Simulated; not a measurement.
# RuAl/GaN/RuAl: point defects in the barrier

Wanted: T(E) and conductance of RuAl/GaN/RuAl with and without defects. Both electrodes are RuAl B2(001) sqrt2 x sqrt2; the barrier is GaN rock salt(001) sqrt2 x sqrt2 (non-polar). In the first transport cell, after relaxation, the nearest pair of electrode and barrier is Ru–N at 2.16 Å, along the normal, at the lower face and Ru–N at 2.16 Å, along the normal, at the upper one. The defect repeats every 4.2 Å in its plane, so the defects form a dense ordered sheet. All share a net of side 4.243 Å, which strains the lower electrode by +0.0 % and the barrier by -0.6 %, against typed lattice constants near PBE's. The first steps treat the bulk electrodes alone.

Main program and level: unnamed code; PBE DFT, plane waves, PAW files, in the first sound run; inputs show where later runs differ.

The structure was built from a prototype and need not be the compound's stable phase.

## (1) Starting point

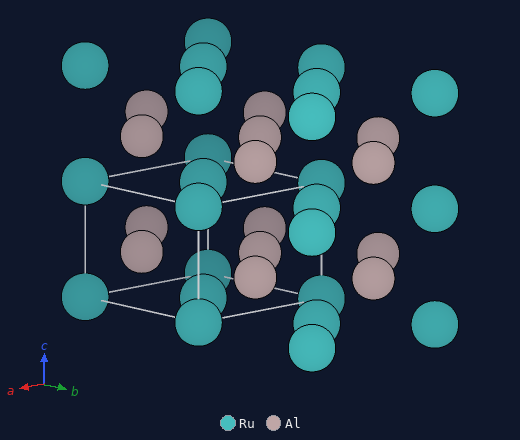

The cell as given, from a free direction (ruthenium teal, aluminium light grey). 1×2×2 cells are drawn. Some periodic images of atoms are drawn too.

## (2) The strained electrode

The electrode is held to the junction's net and relaxed along the normal; its spacing is used for the ideal lead layers.

input.yaml reads:

```yaml
crystal:
  lattice:
    - [4.243, 0.0, 0.0]
    - [0.0, 4.243, 0.0]
    - [0.0, 0.0, 2.9998221492]
  atoms:
    - { symbol: Ru, position: [0.0, 0.0, 0.0] }
    - { symbol: Ru, position: [0.5, 0.5, 0.0] }
    - { symbol: Al, position: [0.5, 0.0, 0.5] }
    - { symbol: Al, position: [0.0, 0.5, 0.5] }
kpoints:
  mp_grid: { grid: [8, 8, 10] }
scf:
  occupations: { method: fermi_dirac, width: 0.1 }
  max_iter: 150
hamiltonian:
  xc: pbe
relax:
  f_tol: 0.01
  max_steps: 40
  cell: { fix: [a, b, angles] }
```

Command:

```
$ dft run input.yaml --threads 8 --pin off --max-ram 40960MiB --backend cuda --events-out ev --progress --plain --runs-dir out
```

Numbers of over 12 decimals in the logs are rounded to 6 here.

Log:

```text
Engine: dft, aarch64-unknown-linux-gnu
Pseudopotentials: kind: paw
Pseudopotential: Ru, paw, valence charge 16, recommended cutoff 420 eV (normal), Ru.paw
Pseudopotential: Al, paw, valence charge 3, recommended cutoff 420 eV (normal), Al.paw
Functional definition: PBE
  parameter kappa = 0.804
  parameter beta = 0.066725
  exchange = pbe_x(kappa = kappa, mu = beta*pi^2/3)
  correlation = pbe_c(beta = beta)
[...]
Crystal: 4 atoms, lattice volume = 54.006 Å³
Basis set: ecut = 420 eV, 1051 PW (Γ), exchange–correlation on 60×60×48 points (8 copies of the dense FFT grid, shifted against one another)
Bands: 23, of which v1, the nominal top of the filled ones, is band 19 counted from 1 (18 counted from 0)
Symmetry: 32 space group operations
Space group: P4/mmm (ITA 123), of the structure as read, at distance tolerance 3.8e-5 Å
k-points: 90 of 640
Non-local potential: Ru, projectors of the file, l = 0: 3, l = 1: 2, l = 2: 2, l = 3: 1
Non-local potential: Al, projectors of the file, l = 0: 2, l = 1: 2, l = 2: 1
PAW form: soft (Blöchl's): semilocal exchange-correlation on the pseudo side does not see the compensation charge
PAW one-centre angular grid: Ru, 590 points (default); XC on 64 Gauss nodes
PAW one-centre angular grid: Al, 110 points (default); XC on 64 Gauss nodes
Initial density: superposition of atomic densities (neutral atoms: chi_scale 0, normalization atom), corrected by the library's trained network
Initial wavefunctions: pseudopotential atomic-orbital guess
[...]
Functional: x = pbe(κ = 0.804, μ = 0.219515), c = pbe(β = 0.066725)
SCF iter   1: F=—  HF=-12834.992943 eV  |F-HF|=—  |Δ(HF+E_count)|=         —  Δρ=3.11e-3  dr2=6.12e-3  ethr=1.77e-3  ⟨swp⟩=5.6  Hψ=8836  notcnv=0
preconditioner: auto → Kerker (q_TF=auto, 2.573 Å⁻¹)  [metal: Δε(μ)=0.006 eV  Ē_g=5.916 eV  σ=0.100 eV  W_gap=0.01  n_scr=18 (ndim 8)  ℏωp=23.7 eV  f_vac=0.000  D(μ)=3.06/eV (n_scr^D=30)]
SCF iter   2: F=—  HF=-12834.992432 eV  |F-HF|=—  |Δ(HF+E_count)|=   5.11e-4  Δρ=1.43e-3  dr2=1.24e-3  ethr=1.61e-5  ⟨swp⟩=2.1  Hψ=3576  notcnv=0
[...]
SCF iter   6: F=-12834.992417 eV  HF=-12834.992417 eV  |F-HF|=4.04e-9  |Δ(HF+E_count)|=   3.34e-8  Δρ=4.38e-6  dr2=8.79e-9  ethr=2.63e-10  ⟨swp⟩=4.0  Hψ=6566  notcnv=0
SCF 1 converged in 6 iterations: F = -12834.992417 eV  dr2 = 8.79e-9
  greatest PAW one-centre occupation: 0.998 electrons in one spin orbital (limit 2), on the Ru atom at site 1 (counted from 0), in its partial waves of l = 0
relax step   1: F+E_penalty+E_count = -12834.99241687 eV  Δ(F+E_penalty+E_count) = +0.000e0 eV  max|allowed force component| = 3.150e-26 eV/Å  Δτ_max = 0.0000 Å  P = +0.928 GPa  Ω = 54.006 Å³  fix = [a, b, alpha, beta, gamma]  reactions: a +0.935, b +0.935 GPa  (6 SCF iters, dr2 threshold 1.00e-7 eV, accepted)
[...]
Crystal: 4 atoms, lattice volume = 54.212 Å³
[...]
iter 1 solved again at ethr=4.94e-7 eV; its pass at ethr=3.10e-3 eV (dr2=1.88e-4 eV) is discarded
SCF iter   1: F=—  HF=-12834.992596 eV  |F-HF|=—  |Δ(HF+E_count)|=         —  Δρ=5.43e-4  dr2=1.70e-4  ethr=4.94e-7  ⟨swp⟩=2.0  Hψ=10288  notcnv=0
preconditioner: auto → Kerker (q_TF=auto, 2.571 Å⁻¹)  [metal: Δε(μ)=0.007 eV  Ē_g=5.889 eV  σ=0.100 eV  W_gap=0.02  n_scr=18 (ndim 8)  ℏωp=23.7 eV  f_vac=0.000  D(μ)=3.07/eV (n_scr^D=30)]
SCF iter   2: F=—  HF=-12834.992728 eV  |F-HF|=—  |Δ(HF+E_count)|=   1.32e-4  Δρ=2.63e-4  dr2=3.34e-5  ethr=4.49e-7  ⟨swp⟩=2.3  Hψ=2864  notcnv=0
[...]
SCF iter   6: F=-12834.992721 eV  HF=-12834.992721 eV  |F-HF|=4.18e-11  |Δ(HF+E_count)|=  3.95e-10  Δρ=4.22e-7  dr2=8.80e-11  ethr=4.86e-12  ⟨swp⟩=1.2  Hψ=5540  notcnv=0
SCF 2 converged in 6 iterations: F = -12834.992721 eV  dr2 = 8.80e-11
relax step   2: F+E_penalty+E_count = -12834.99272120 eV  Δ(F+E_penalty+E_count) = -3.043e-4 eV  max|allowed force component| = 1.939e-26 eV/Å  Δτ_max = 0.0000 Å  P = +0.150 GPa  Ω = 54.212 Å³  energy of the carried Pulay correction = -8.639e-5 eV  fix = [a, b, alpha, beta, gamma]  reactions: a +0.375, b +0.375 GPa  (6 SCF iters, dr2 threshold 4.00e-7 eV, accepted)
[...]
Crystal: 4 atoms, lattice volume = 54.161 Å³
[...]
iter 1 solved again at ethr=3.27e-8 eV; its pass at ethr=3.10e-3 eV (dr2=1.24e-5 eV) is discarded
[...]
SCF iter   6: F=-12834.992791 eV  HF=-12834.992791 eV  |F-HF|=1.82e-12  |Δ(HF+E_count)|=  4.37e-11  Δρ=9.89e-8  dr2=4.56e-12  ethr=1.00e-12  ⟨swp⟩=1.0  Hψ=5596  notcnv=0
SCF 3 converged in 6 iterations: F = -12834.992791 eV  dr2 = 4.56e-12
relax step   3: F+E_penalty+E_count = -12834.99279124 eV  Δ(F+E_penalty+E_count) = -7.005e-5 eV  max|allowed force component| = 6.618e-27 eV/Å  Δτ_max = 0.0000 Å  P = +0.341 GPa  Ω = 54.161 Å³  energy of the carried Pulay correction = -6.500e-5 eV  fix = [a, b, alpha, beta, gamma]  reactions: a +0.513, b +0.513 GPa  (6 SCF iters, dr2 threshold 2.28e-7 eV, accepted)
[...]
iter 1 solved again at ethr=3.92e-8 eV; its pass at ethr=3.10e-3 eV (dr2=1.49e-5 eV) is discarded
SCF iter   1: F=—  HF=-12834.992674 eV  |F-HF|=—  |Δ(HF+E_count)|=         —  Δρ=1.18e-5  dr2=1.17e-8  ethr=3.92e-8  ⟨swp⟩=3.0  Hψ=14721  notcnv=0
SCF iter   2: F=—  HF=-12834.992862 eV  |F-HF|=—  |Δ(HF+E_count)|=   1.88e-4  Δρ=5.92e-6  dr2=2.20e-9  ethr=3.07e-11  ⟨swp⟩=2.1  Hψ=3840  notcnv=0
SCF iter   3: F=—  HF=-12834.992862 eV  |F-HF|=—  |Δ(HF+E_count)|=   1.43e-8  Δρ=2.62e-6  dr2=4.88e-10  ethr=5.80e-12  ⟨swp⟩=1.1  Hψ=2078  notcnv=0
iter 4 did not close the SCF: its close was put off for the readings that it lacked (scf_convergence_deferred on its scf_iter line)
[...]
iter 7 did not close the SCF: its close was put off for the readings that it lacked (scf_convergence_deferred on its scf_iter line)
SCF iter   7: F=-12834.992862 eV  HF=-12834.992862 eV  |F-HF|=1.82e-12  |Δ(HF+E_count)|=  3.64e-12  Δρ=4.88e-9  dr2=1.37e-14  ethr=1.00e-12  ⟨swp⟩=1.0  Hψ=2070  notcnv=0
SCF iter   8: F=-12834.992862 eV  HF=-12834.992862 eV  |F-HF|=3.64e-12  |Δ(HF+E_count)|=  3.64e-12  Δρ=6.35e-10  dr2=1.24e-16  ethr=1.00e-12  ⟨swp⟩=2.0  Hψ=4666  notcnv=0
SCF 4 converged in 8 iterations: F = -12834.992862 eV  dr2 = 1.24e-16
relax step   4: F+E_penalty+E_count = -12834.99286236 eV  Δ(F+E_penalty+E_count) = -7.112e-5 eV  max|allowed force component| = 6.311e-28 eV/Å  Δτ_max = 0.0000 Å  P = +0.341 GPa  Ω = 54.161 Å³  fix = [a, b, alpha, beta, gamma]  reactions: a +0.513, b +0.513 GPa  stress off target by 2.93e-3 GPa on what of the cell is left free  SCF on the basis re-selected at this cell (its energy is not comparable with the rows above)  (8 SCF iters)
basis re-selected at this cell: Δ(F+E_penalty+E_count) = -7.112e-5 eV, ΔP = -0.000 GPa vs the last step (what re-selecting the basis moved, of the pressure what is left beyond the Pulay correction that the steps carried, after the strain that the cell walked since its last selection, with what the two solves' SCF thresholds leave and, on support functions, any second-order correction that the steps lacked; it is no m [...]
SCF converged after 8 iterations
Free energy (F): -12834.992862 eV
Harris-Foulkes:  -12834.992862 eV  (|F-HF|=3.64e-12)
Internal energy: -12834.892230 eV  (E = F + TS)
E sigma→0 (E₀):  -12834.942546 eV
Entropy (-TS):   -0.100632 eV (-25.158 meV/atom)
Fermi energy:    15.924475 eV
--- Per-component energies (eV) ---
  E_band       = -247.077297
  E_kinetic    = 1085.445285
  E_local      = -3618.021379  (includes V_loc(G=0)·N_el)
  E_nonlocal   = 709.165881
  E_hartree    = 1285.448576
  E_xc         = -464.026570
  E_vxc        = -540.886774  (∫ρ·V_xc dr)
  E_paw        = -7858.369820  (= ΣΔE_a)
  E_vpaw       = -453.677120  (= ΣTr[D̂ρ^β])
  E_aug_tail   = -0.000339  (compensation charges beyond the density's cutoff)
  E_ewald      = -3974.533863
  E_smearing   = -0.100632  (= −TS)
  E_closure    = -0.000000  (closes the sum)
  Σ components = -12834.992862   (vs F -12834.992862, Δ=0.00e0)
--- Forces (eV/Å), atoms counted from 1 ---
  atom   1  Ru     0.00000000    -0.00000000    -0.00000000
  atom   2  Ru     0.00000000    -0.00000000     0.00000000
  atom   3  Al    -0.00000000     0.00000000     0.00000000
  atom   4  Al    -0.00000000     0.00000000     0.00000000
  max |Σ_I F_I| component: 1.51e-27 eV/Å
--- Stress (GPa, compression-positive) ---
        0.512894      -0.000000      -0.000000
       -0.000000       0.512894      -0.000000
       -0.000000      -0.000000      -0.002931
  P = ⅓ Tr σ = 0.3410 GPa (3.410 kbar)
--- Band table (eV; the first three rows and the last of 90) ---
  k-point 0: bands = [... 15 lower, 14.7350, 14.7350, 16.0662, 16.0662, 16.0840, 17.4175, 21.1559, 21.8680]
  k-point 1: bands = [... 15 lower, 15.8408, 15.8408, 15.8616, 15.8616, 16.1066, 17.4260, 21.0141, 21.1484]
  k-point 2: bands = [... 15 lower, 15.3351, 15.3351, 16.1665, 17.1332, 17.1332, 17.4481, 19.5429, 20.9172]
  k-point 89: bands = [... 15 lower, 14.5472, 14.7559, 14.7559, 14.7635, 14.7635, 17.3978, 17.3978, 21.1195]
--- Relaxed structure (3 steps of the walk, 3 accepted, 1 SCFs on fresh bases) ---
  F+E_penalty+E_count = -12834.99286236 eV   max|allowed force component| = 6.311e-28 eV/Å   (the final SCF, on the basis selected at the relaxed cell)
  cell:  # Å, volume = 54.1606 Å³
    - [4.243, 0, 0.0]
    - [0, 4.243, 0.0]
    - [0.0, 0.0, 3.008414]
  atoms:
    - { symbol: Ru, position: [0, 0, 0] }
    - { symbol: Ru, position: [0.500000, 0.500000, 0] }
    - { symbol: Al, position: [0.500000, 0, 0.5] }
    - { symbol: Al, position: [0, 0.500000, 0.5] }
```

The job ended after 2.4 s (1 × NVIDIA GB200 with 8 threads of Arm Neoverse V2, shared host; peak memory 1.1 GiB; 4.6 s of CPU time).

Step by step:

```csv
step,energy less that of the first step (eV),largest force component (eV/Å),pressure (GPa),volume (Å³)
1,0.0000,0.0000,0.93,54.01
2,-0.0003,0.0000,0.15,54.21
3,-0.0004,0.0000,0.34,54.16
4*,-0.0004,0.0000,0.34,54.16
```

Relaxation steps marked * repeat the geometry before them on a plane-wave basis chosen anew for their cell, so energy and pressure can jump there.

Forces are held to the 32 operations that the run works with; a distortion that breaks them can't arise in this run.

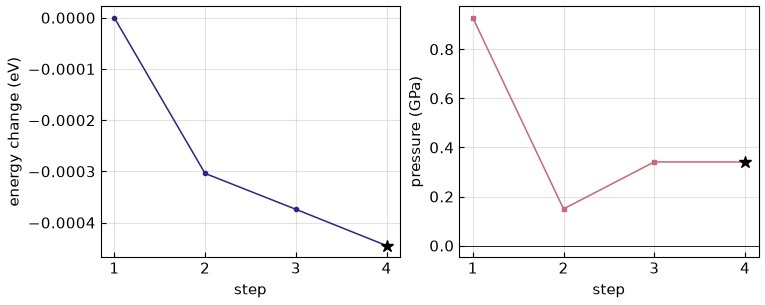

Energy and pressure along the relaxation. Stars mark steps on a basis chosen anew.

```csv
cell as run,before,after,change
a (Å),4.243,4.243,+0.0 %
b (Å),4.243,4.243,+0.0 %
c (Å),3.000,3.008,+0.3 %
volume (Å³/atom),13.50,13.54,+0.3 %
```

Final coordinates:

```cif
data_structure
_symmetry_space_group_name_H-M 'P 1'
_symmetry_Int_Tables_number 1
_cell_length_a 4.2430
_cell_length_b 4.2430
_cell_length_c 3.0084
_cell_angle_alpha 90.000
_cell_angle_beta 90.000
_cell_angle_gamma 90.000
_cell_volume 54.16
loop_
_atom_site_label
_atom_site_type_symbol
_atom_site_fract_x
_atom_site_fract_y
_atom_site_fract_z
_atom_site_occupancy
Ru1 Ru 0.00000 0.00000 0.00000 1
Ru2 Ru 0.50000 0.50000 0.00000 1
Al3 Al 0.50000 0.00000 0.50000 1
Al4 Al 0.00000 0.50000 0.50000 1
```

Numbers from this step:

* free energy: -12834.9929 eV
* Fermi energy: 15.92 eV
* pressure: 0.3410 GPa

(Continued in part 2 of 7.)

[Logs are printed without paths, hosts, clocks, repeated set-up lines and the standing remarks that a program may print on its own settings, such as how far it seeks lower states.]

[Hosts, paths, dates, database ids (printed as entryN), source tags and the programs' standing remarks are cut or masked in the printed files.]
